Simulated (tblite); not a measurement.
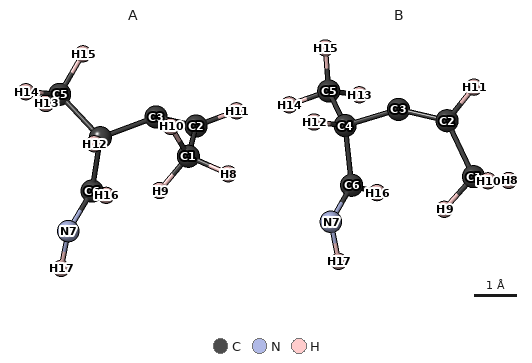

Two geometries of C₆H₁₀N (multiplicity 2), drawn at one scale. One is the start of a relaxation, the other its converged end. The picture is a ball-and-stick view, seen at a tilt.

These are results of GFN2-xTB geometry optimisation, gas phase (tblite 0.8.0), not measurements. 

**Which one is relaxed?**

Structure B is the relaxed one. H10 moves most after the best rigid fit: 1.83 Å. Largest moves by element: H 1.83 Å, C 1.19 Å, N 0.73 Å. Among the contacts that change: C5–H15 1.137 → 1.087 Å, C1–H10 1.117 → 1.088 Å, C3–C4 1.481 → 1.456 Å, C1–H8 1.113 → 1.089 Å. Bond angles that change, for instance: C2–C3–C4 118.6° → 152.0°, C6–N7–H17 123.8° → 115.9°, C4–C6–H16 120.2° → 114.1°. Groups turn about C3–C4 by about 85°, C1–C2 by about 45°, C4–C5 by about 35°. After 180 geometry steps the energy has fallen by 0.779 eV.

The GFN2-xTB geometry optimisation behind this (17 atoms in its input) took 1 s of wall time on one thread of Arm Neoverse V1, with a peak memory of 0.18 GiB. The host was shared, so the time is rough.
